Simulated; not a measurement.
Geometry relaxation of FeCo₄ (part 1 of 2)

FeCo₄ (I4/m, 5 atoms in the cell), computed with DFT PBE, scalar-relativistic, plane waves, PAW, spin-polarised.

The structure was made by a generator, so it may or may not be a known phase. Figures and captions count atoms from 1; the log counts them from 0 in places.

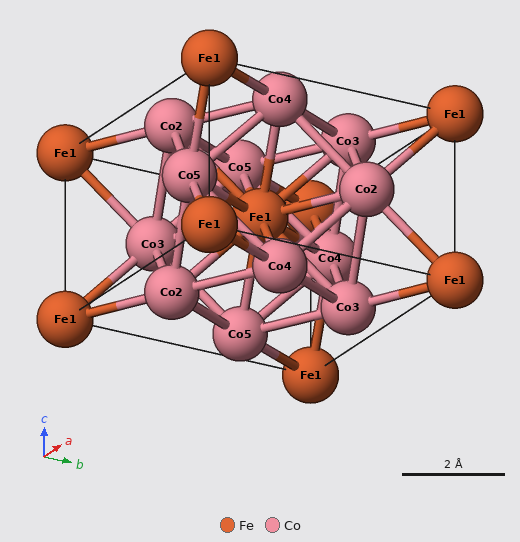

Figure 1. The structure as given in the input (ball-and-stick view of the cell 2 times as large as that of the calculation, set on its symmetry axes, seen at an oblique angle; atoms are numbered from 1 in the order of the input). An atom can appear more than once, as a periodic image.

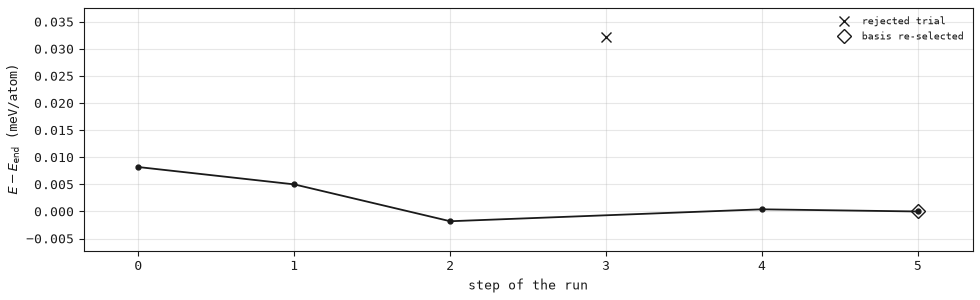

Figure 2. Progress of the relaxation, step by step (the first geometry is step 0 here and step 1 in the log). After 4 geometry steps the energy has fallen by next to nothing (0.0 meV per atom). Largest force component: 0.0041 eV/Å at the start, under 0.0001 eV/Å at the end. The pressure goes from 0.02 to 0.00 GPa. The line search rejected the trial step at point 3 (counted from 0) and went back. No atom moves by more than 0.005 Å relative to the cell. The space group stays I4/m (No. 87). A last SCF at the same geometry on a re-selected plane-wave basis shifts the energy by next to nothing (0.0 meV per atom). (Atoms are counted from 1 in the order of the input.)

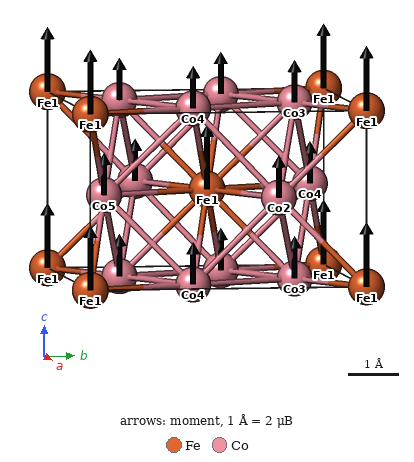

Figure 3. Magnetic moments of the sites as black arrows (ball-and-stick view of the cell 2 times as large as that of the calculation, set on its symmetry axes, seen at an oblique angle; atoms are numbered from 1 in the order of the input); small moments hardly show. The run is collinear, so the axis drawn is arbitrary. Site moments: Fe1 (2.61 μB); all 4 Co atoms (1.71 μB). They are counted near the atoms and needn't add up to the moment of the cell.

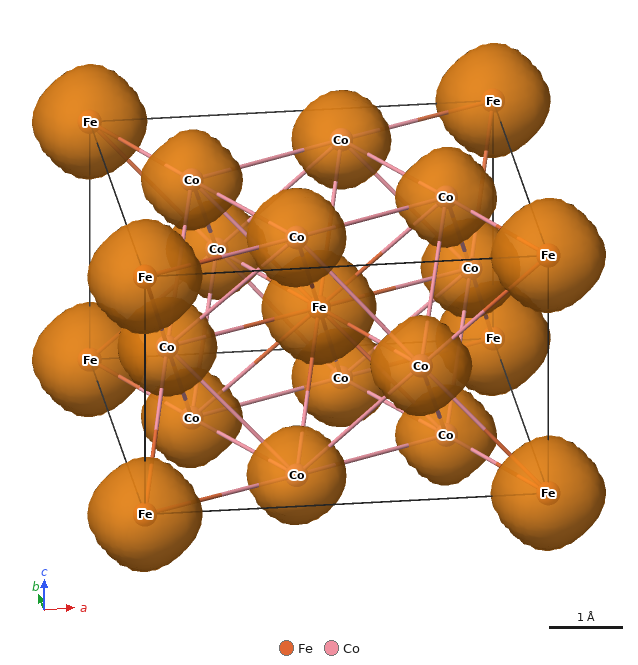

Figure 4. Isosurface of the magnetisation density (up minus down) at +0.3 e/Å³ (orange), seen at an oblique angle. Sticks mark near contacts. The outline is the cell set on symmetry axes. The cell of the calculation (5 atoms) carries 9.1 μB net. Core electrons are frozen (PAW), so the fields are smoothed inside the atomic spheres.

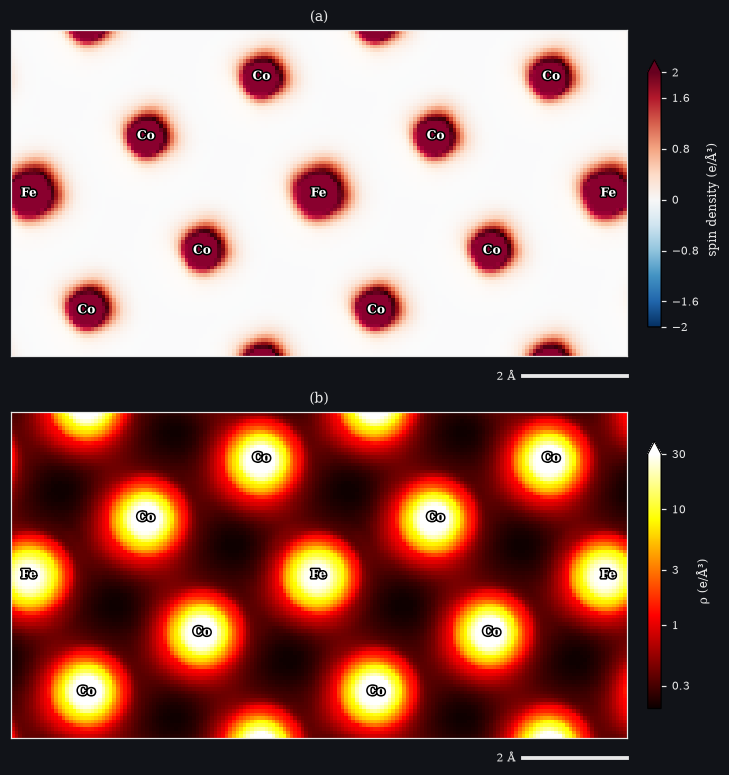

Figure 5. (a) magnetisation density (up minus down); (b) valence charge density (pseudo) on the (001) plane of the conventional cell. Atoms in the plane: Fe and Co. Co–Co (2.47 Å): the density is about 0.35 e/Å³ at the midpoint. Fe–Co (2.51 Å): the density is about 0.33 e/Å³ at the midpoint. Co–Co (2.51 Å): ρ at the midpoint is about 0.33 e/Å³. Away from the nuclei the density in this plane falls to 0.19 e/Å³ at its lowest. The cell of the calculation (5 atoms) carries 9.1 μB net.

The input that produced these results follows, with the program's output.

### Input file
```yaml
crystal:
  lattice:
    - [-2.7979667, 2.7979667, 1.7729968]
    - [2.7979667, -2.7979667, 1.7729968]
    - [2.7979667, 2.7979667, -1.7729968]
  atoms:
    - { symbol: Fe, position: [0.0, 0.0, 0.0], spin: 2.88 }
    - { symbol: Co, position: [0.802222, 0.403238, 0.20546], spin: 1.89 }
    - { symbol: Co, position: [0.197778, 0.596762, 0.79454], spin: 1.89 }
    - { symbol: Co, position: [0.596762, 0.802222, 0.398984], spin: 1.89 }
    - { symbol: Co, position: [0.403238, 0.197778, 0.601016], spin: 1.89 }
basis:
  ecutwfc: 420
kpoints:
  mp_grid: { grid: [12, 12, 12] }
hamiltonian:
  xc: pbe
scf:
  occupations: { method: gaussian, width: 0.2 }
output:
  forces: true
  stress: true
  eigenvalues: true
  populations: true
  write_density: true
  write_potential: true
  elf: true
  volumetric_format: npy
magnetization:
  spin_polarized: true
relax:
  adjacent_minimum: "off"
  f_tol: 0.001
  max_steps: 60
  cell: { stress_tol: 0.01 }
```

Run as:
```bash
dft run input.yaml --threads 4 --pin off --max-ram 8192MiB --backend cpu --events-out ev --progress --plain --runs-dir out
```

### The program's output
```
Engine: dft, x86_64-unknown-linux-gnu
Pseudopotentials: kind: paw
Pseudopotential: Fe, paw, valence charge 16, recommended cutoff 420 eV (normal), Fe.paw
Pseudopotential: Co, paw, valence charge 17, recommended cutoff 420 eV (normal), Co.paw
Functional definition: PBE
  parameter kappa = 0.804
  parameter beta = 0.06672455060314922
  exchange = pbe_x(kappa = kappa, mu = beta*pi^2/3)
  correlation = pbe_c(beta = beta)
Crystal: 5 atoms, lattice volume = 55.520 Å³
Basis set: ecut = 420 eV, 1077 PW (Γ), exchange–correlation on 60×60×60 points (8 copies of the dense FFT grid, shifted against one another)
Bands: 57, of which v1, the nominal top of the filled ones, is band 42 counted from 1 (41 counted from 0)
Symmetry: 8 space group operations
Space group: I4/m (ITA 87), of the structure as read, at distance tolerance 3.8e-5 Å
Magnetic group: BNS 87.75 (UNI 735), of the structure as read, at distance tolerance 3.8e-5 Å
k-points: 242 of 1728
Non-local potential: Fe, projectors of the file, l = 0: 3, l = 1: 2, l = 2: 3, l = 3: 1
Non-local potential: Co, projectors of the file, l = 0: 3, l = 1: 2, l = 2: 3, l = 3: 1
PAW form: soft (Blöchl's): semilocal exchange-correlation on the pseudo side does not see the compensation charge
PAW one-centre angular grid: Fe, 590 points (default); XC on 64 Gauss nodes
PAW one-centre angular grid: Co, 590 points (default); XC on 64 Gauss nodes
Initial density: superposition of atomic densities (chi_scale 0.1, normalization cell)
Starting moments: Σ|m| = 10.44 μB on 5 of 5 sites
Initial wavefunctions: pseudopotential atomic-orbital guess
Functional: x = pbe(κ = 0.804, μ = 0.2195149727645171), c = pbe(β = 0.06672455060314922)
SCF iter   1: F=—  HF=-24983.631438 eV  |F-HF|=—  |Δ(HF+E_count)|=         —  Δρ=8.93e-2 (↑4.08e-2 ↓8.93e-2)  dr2=5.38e0  dr2_m=3.81e-1  M=9.632 μB ∫|m|=9.934 μB  β_m=0.30  ethr=3.10e-3  ⟨swp⟩=5.0  Hψ=84296  notcnv=0  defer=238
Mixer restart at iter 1: flushing history
preconditioner: auto → Kerker (q_TF=auto, 2.923 Å⁻¹)  [metal: Δε(μ)=0.002 eV  Ē_g=8.472 eV  σ=0.200 eV  W_gap=0.01  n_scr=16 (ndim 8)  ℏωp=33.1 eV  f_vac=0.000  D(μ)=4.99/eV (n_scr^D=62)]
spin=Collinear: Kerker preconditioning applied to the charge; magnetization (m = ρ↑ − ρ↓) channel mixes plain (no charge-response kernel on spin).
SCF iter   2: F=—  HF=-24981.998580 eV  |F-HF|=—  |Δ(HF+E_count)|=    1.63e0  Δρ=3.81e-2 (↑1.46e-2 ↓3.81e-2)  dr2=4.35e-1  dr2_m=2.92e-1  M=9.652 μB ∫|m|=10.042 μB  β_m=0.37  ethr=3.10e-3  ⟨swp⟩=2.3  Hψ=44244  notcnv=0  defer=2524
SCF iter   3: F=—  HF=-24983.406263 eV  |F-HF|=—  |Δ(HF+E_count)|=    1.41e0  Δρ=1.85e-2 (↑1.85e-2 ↓1.24e-2)  dr2=4.61e-2  dr2_m=9.60e-2  M=9.528 μB ∫|m|=10.037 μB  β_m=0.58  ethr=5.17e-4  ⟨swp⟩=2.0  Hψ=34896  notcnv=0  defer=2524
SCF iter   4: F=—  HF=-24984.769120 eV  |F-HF|=—  |Δ(HF+E_count)|=         —  Δρ=1.45e-2 (↑1.14e-2 ↓1.45e-2)  dr2=2.07e-1  dr2_m=9.68e-3  M=9.262 μB ∫|m|=9.889 μB  β_m=0.58  ethr=5.49e-5  ⟨swp⟩=2.0  Hψ=53544  notcnv=0  defer=2526
Mixer restart at iter 4: flushing history
SCF iter   5: F=—  HF=-24985.018465 eV  |F-HF|=—  |Δ(HF+E_count)|=   2.49e-1  Δρ=4.82e-3 (↑4.82e-3 ↓4.17e-3)  dr2=1.59e-2  dr2_m=3.82e-3  M=9.198 μB ∫|m|=9.861 μB  β_m=0.61  ethr=5.49e-5  ⟨swp⟩=2.0  Hψ=54455  notcnv=0  defer=2554
SCF iter   6: F=—  HF=-24985.054654 eV  |F-HF|=—  |Δ(HF+E_count)|=   3.62e-2  Δρ=6.45e-3 (↑4.02e-3 ↓6.45e-3)  dr2=4.58e-2  dr2_m=1.51e-3  M=9.162 μB ∫|m|=9.846 μB  β_m=0.73  ethr=1.89e-5  ⟨swp⟩=2.0  Hψ=47386  notcnv=0  defer=2553
SCF iter   7: F=—  HF=-24985.062656 eV  |F-HF|=—  |Δ(HF+E_count)|=   8.00e-3  Δρ=3.78e-3 (↑2.11e-3 ↓3.78e-3)  dr2=1.03e-2  dr2_m=5.32e-4  M=9.122 μB ∫|m|=9.835 μB  β_m=0.73  ethr=1.89e-5  ⟨swp⟩=2.0  Hψ=49552  notcnv=0  defer=2553
SCF iter   8: F=—  HF=-24985.067207 eV  |F-HF|=—  |Δ(HF+E_count)|=   4.55e-3  Δρ=2.47e-3 (↑1.94e-3 ↓2.47e-3)  dr2=4.66e-3  dr2_m=3.03e-4  M=9.127 μB ∫|m|=9.835 μB  β_m=0.85  ethr=1.23e-5  ⟨swp⟩=1.8  Hψ=35100  notcnv=0  defer=2553
SCF iter   9: F=—  HF=-24985.067532 eV  |F-HF|=—  |Δ(HF+E_count)|=   3.25e-4  Δρ=7.54e-4 (↑6.85e-4 ↓7.54e-4)  dr2=8.59e-4  dr2_m=9.75e-6  M=9.137 μB ∫|m|=9.843 μB  β_m=0.85  ethr=5.55e-6  ⟨swp⟩=2.0  Hψ=48092  notcnv=0  defer=2553
SCF iter  10: F=—  HF=-24985.067515 eV  |F-HF|=—  |Δ(HF+E_count)|=   1.72e-5  Δρ=2.42e-4 (↑1.78e-4 ↓2.42e-4)  dr2=5.81e-5  dr2_m=2.93e-6  M=9.134 μB ∫|m|=9.841 μB  β_m=0.88  ethr=1.02e-6  ⟨swp⟩=2.0  Hψ=35606  notcnv=0  defer=2553
SCF iter  11: F=—  HF=-24985.067516 eV  |F-HF|=—  |Δ(HF+E_count)|=   1.25e-6  Δρ=1.11e-4 (↑5.31e-5 ↓1.11e-4)  dr2=1.05e-5  dr2_m=5.67e-7  M=9.133 μB ∫|m|=9.841 μB  β_m=0.94  ethr=6.92e-8  ⟨swp⟩=2.1  Hψ=37186  notcnv=0  defer=2552
SCF iter  12: F=—  HF=-24985.067517 eV  |F-HF|=—  |Δ(HF+E_count)|=   8.40e-7  Δρ=1.38e-5 (↑8.79e-6 ↓1.38e-5)  dr2=9.91e-8  dr2_m=3.90e-8  M=9.133 μB ∫|m|=9.841 μB  β_m=0.97  ethr=1.26e-8  ⟨swp⟩=1.8  Hψ=33580  notcnv=0  defer=2552
SCF iter  13: F=—  HF=-24991.610325 eV  |F-HF|=—  |Δ(HF+E_count)|=         —  Δρ=3.76e-1 (↑3.76e-1 ↓3.63e-1)  dr2=1.01e-1  dr2_m=6.94e1  M=-1.575 μB ∫|m|=5.875 μB  β_m=1.00  ethr=1.18e-10  ⟨swp⟩=2.0  Hψ=46035  notcnv=0  defer=2552
Mixer restart at iter 13: flushing history
SCF iter  14: F=—  HF=-24984.633165 eV  |F-HF|=—  |Δ(HF+E_count)|=    6.98e0  Δρ=7.02e-2 (↑3.88e-2 ↓7.02e-2)  dr2=3.29e-1  dr2_m=1.50e0  M=-2.420 μB ∫|m|=7.193 μB  β_m=0.97  ethr=5.95e-5  ⟨swp⟩=3.4  Hψ=63722  notcnv=0  defer=2605
SCF iter  15: F=—  HF=-24984.715582 eV  |F-HF|=—  |Δ(HF+E_count)|=   8.24e-2  Δρ=4.10e-2 (↑4.10e-2 ↓1.31e-2)  dr2=7.14e-1  dr2_m=1.21e-1  M=-2.743 μB ∫|m|=7.491 μB  β_m=0.98  ethr=5.95e-5  ⟨swp⟩=2.8  Hψ=62619  notcnv=0  defer=2241
SCF iter  16: F=—  HF=-24984.966086 eV  |F-HF|=—  |Δ(HF+E_count)|=   2.51e-1  Δρ=5.05e-2 (↑2.19e-2 ↓5.05e-2)  dr2=1.38e0  dr2_m=1.21e-1  M=-2.882 μB ∫|m|=7.911 μB  β_m=0.77  ethr=5.95e-5  ⟨swp⟩=3.9  Hψ=69252  notcnv=0  defer=2239
SCF iter  17: F=—  HF=-24984.508499 eV  |F-HF|=—  |Δ(HF+E_count)|=   4.58e-1  Δρ=4.17e-3 (↑4.07e-3 ↓4.17e-3)  dr2=2.71e-2  dr2_m=1.17e-3  M=-2.995 μB ∫|m|=7.903 μB  β_m=0.69  ethr=5.95e-5  ⟨swp⟩=2.0  Hψ=57309  notcnv=0  defer=2225
SCF iter  18: F=—  HF=-24984.509559 eV  |F-HF|=—  |Δ(HF+E_count)|=         —  Δρ=2.58e-3 (↑1.91e-3 ↓2.58e-3)  dr2=5.93e-3  dr2_m=1.02e-3  M=-3.001 μB ∫|m|=7.897 μB  ethr=3.23e-5  ⟨swp⟩=2.0  Hψ=31486  notcnv=0  defer=2225
Mixer restart at iter 18: flushing history
SCF iter  19: F=—  HF=-24985.067517 eV  |F-HF|=—  |Δ(HF+E_count)|=         —  Δρ=8.97e-6 (↑6.26e-6 ↓8.97e-6)  dr2=8.98e-8  dr2_m=2.40e-9  M=9.133 μB ∫|m|=9.841 μB  β_m=0.69  ethr=1.18e-10  ⟨swp⟩=3.6  Hψ=66642  notcnv=0  defer=1522
SCF iter  20: F=—  HF=-24985.067517 eV  |F-HF|=—  |Δ(HF+E_count)|=   5.17e-9  Δρ=1.14e-5 (↑7.19e-6 ↓1.14e-5)  dr2=1.23e-7  dr2_m=2.99e-9  M=9.133 μB ∫|m|=9.841 μB  β_m=0.51  ethr=1.07e-10  ⟨swp⟩=2.0  Hψ=44195  notcnv=0  defer=1522
SCF iter  21: F=—  HF=-24985.067517 eV  |F-HF|=—  |Δ(HF+E_count)|=   5.78e-9  Δρ=4.60e-6 (↑1.31e-6 ↓4.60e-6)  dr2=1.18e-8  dr2_m=2.42e-9  M=9.133 μB ∫|m|=9.841 μB  β_m=0.75  ethr=1.07e-10  ⟨swp⟩=2.1  Hψ=36361  notcnv=0  defer=1522
SCF iter  22: F=-24985.067517 eV  HF=-24985.067517 eV  |F-HF|=5.59e-8  |Δ(HF+E_count)|=   7.33e-9  Δρ=7.82e-6 (↑1.99e-6 ↓7.82e-6)  dr2=5.99e-8  dr2_m=4.44e-9  M=9.133 μB ∫|m|=9.841 μB  ethr=1.41e-11  ⟨swp⟩=9.6  Hψ=165608  notcnv=0
SCF 1 converged in 22 iterations: F = -24985.067517 eV  dr2 = 5.99e-8
  greatest PAW one-centre occupation: 1.002 electrons in one spin orbital (limit 2), on the Fe atom at site 0 (counted from 0), in its partial waves of l = 1
relax step   1: F+E_penalty+E_count = -24985.06751682 eV  Δ(F+E_penalty+E_count) = +0.000e0 eV  max|allowed force component| = 4.130e-3 eV/Å  Δτ_max = 0.0000 Å  P = +0.016 GPa  Ω = 55.520 Å³  (22 SCF iters, dr2 threshold 1.00e-7 eV, accepted)
Crystal: 5 atoms, lattice volume = 55.522 Å³
Initial density: handed on by an earlier stage of this run
Starting moments: Σ|m| = 10.44 μB on 5 of 5 sites; this step starts from the density that it was given
Initial wavefunctions: those handed on with the density
iter 1 solved again at ethr=7.24e-10 eV; its pass at ethr=3.10e-3 eV (dr2=6.08e-7 eV) is discarded
SCF iter   1: F=—  HF=-24985.067533 eV  |F-HF|=—  |Δ(HF+E_count)|=         —  Δρ=3.86e-5 (↑2.07e-5 ↓3.86e-5)  dr2=5.30e-7  dr2_m=3.22e-7  M=9.133 μB ∫|m|=9.841 μB  β_m=0.65  ethr=7.24e-10  ⟨swp⟩=3.0  Hψ=128064  notcnv=0
preconditioner: auto → none  [metal: Δε(μ)=0.001 eV  Ē_g=8.772 eV  σ=0.200 eV  W_gap=0.00  n_scr=4 (ndim 8)  ℏωp=33.1 eV  f_vac=0.000  D(μ)=5.01/eV (n_scr^D=62)]
SCF iter   2: F=—  HF=-24985.067533 eV  |F-HF|=—  |Δ(HF+E_count)|=   2.41e-7  Δρ=1.93e-5 (↑1.50e-5 ↓1.93e-5)  dr2=2.26e-7  dr2_m=6.45e-8  M=9.133 μB ∫|m|=9.841 μB  β_m=0.48  ethr=6.31e-10  ⟨swp⟩=2.0  Hψ=38847  notcnv=0
SCF iter   3: F=—  HF=-24985.067533 eV  |F-HF|=—  |Δ(HF+E_count)|=   6.05e-9  Δρ=1.22e-5 (↑7.10e-6 ↓1.22e-5)  dr2=2.83e-8  dr2_m=3.15e-8  M=9.133 μB ∫|m|=9.841 μB  β_m=0.53  ethr=2.69e-10  ⟨swp⟩=2.4  Hψ=46291  notcnv=0
SCF iter   4: F=—  HF=-24985.067533 eV  |F-HF|=—  |Δ(HF+E_count)|=   3.62e-8  Δρ=6.36e-6 (↑3.50e-6 ↓6.36e-6)  dr2=2.36e-8  dr2_m=5.77e-9  M=9.133 μB ∫|m|=9.841 μB  β_m=0.47  ethr=3.36e-11  ⟨swp⟩=2.1  Hψ=45239  notcnv=0
SCF iter   5: F=—  HF=-24985.067533 eV  |F-HF|=—  |Δ(HF+E_count)|=   6.84e-9  Δρ=2.41e-6 (↑1.19e-6 ↓2.41e-6)  dr2=1.14e-9  dr2_m=1.26e-9  M=9.133 μB ∫|m|=9.841 μB  β_m=0.73  ethr=2.81e-11  ⟨swp⟩=2.0  Hψ=37981  notcnv=0
SCF iter   6: F=—  HF=-24985.067533 eV  |F-HF|=—  |Δ(HF+E_count)|=   2.84e-9  Δρ=1.27e-6 (↑1.27e-6 ↓1.14e-6)  dr2=2.15e-9  dr2_m=1.11e-10  M=9.133 μB ∫|m|=9.841 μB  β_m=0.59  ethr=1.35e-12  ⟨swp⟩=2.0  Hψ=47218  notcnv=0
SCF iter   7: F=-24985.067533 eV  HF=-24985.067533 eV  |F-HF|=1.03e-9  |Δ(HF+E_count)|=  1.13e-10  Δρ=1.51e-6 (↑1.84e-7 ↓1.51e-6)  dr2=1.20e-9  dr2_m=3.31e-10  M=9.133 μB ∫|m|=9.841 μB  ethr=1.35e-12  ⟨swp⟩=4.0  Hψ=136094  notcnv=0
SCF 2 converged in 7 iterations: F = -24985.067533 eV  dr2 = 1.20e-9
[... from here on the iterations of each SCF are left out, up to the last one ...]
relax step   2: F+E_penalty+E_count = -24985.06753323 eV  Δ(F+E_penalty+E_count) = -1.641e-5 eV  max|allowed force component| = 2.935e-3 eV/Å  Δτ_max = 0.0001 Å  P = +0.007 GPa  Ω = 55.522 Å³  energy of the carried Pulay correction = -2.091e-6 eV  (7 SCF iters, dr2 threshold 2.64e-8 eV, accepted)
Crystal: 5 atoms, lattice volume = 55.510 Å³
Basis set: ecut = 420 eV, 1109 PW (Γ), exchange–correlation on 60×60×60 points (8 copies of the dense FFT grid, shifted against one another)
preconditioner: auto → none  [metal: Δε(μ)=0.001 eV  Ē_g=8.770 eV  σ=0.200 eV  W_gap=0.00  n_scr=4 (ndim 8)  ℏωp=33.1 eV  f_vac=0.000  D(μ)=5.01/eV (n_scr^D=62)]
SCF 3 converged in 8 iterations: F = -24985.067567 eV  dr2 = 1.50e-9
relax step   3: F+E_penalty+E_count = -24985.06756689 eV  Δ(F+E_penalty+E_count) = -3.366e-5 eV  max|allowed force component| = 3.108e-4 eV/Å  Δτ_max = 0.0003 Å  P = +0.047 GPa  Ω = 55.510 Å³  energy of the carried Pulay correction = +1.037e-5 eV  (8 SCF iters, dr2 threshold 1.68e-8 eV, accepted)
Crystal: 5 atoms, lattice volume = 55.603 Å³
preconditioner: auto → none  [metal: Δε(μ)=0.003 eV  Ē_g=8.760 eV  σ=0.200 eV  W_gap=0.01  n_scr=4 (ndim 8)  ℏωp=33.0 eV  f_vac=0.000  D(μ)=5.02/eV (n_scr^D=62)]
SCF 4 converged in 10 iterations: F = -24985.067397 eV  dr2 = 3.19e-9
relax step   4: F+E_penalty+E_count = -24985.06739738 eV  Δ(F+E_penalty+E_count) = +1.695e-4 eV  max|allowed force component| = 2.979e-3 eV/Å  Δτ_max = 0.0002 Å  P = -0.293 GPa  Ω = 55.603 Å³  energy of the carried Pulay correction = -8.535e-5 eV  (10 SCF iters, dr2 threshold 6.64e-9 eV, rejected (line search))
```

The PBE cell relaxation behind this (5 atoms in its input) took 1.9 min of wall time on 4 threads of Intel Xeon 6975P-C (Granite Rapids), with a peak memory of 1.9 GiB. The host was shared, and the program was a development build.
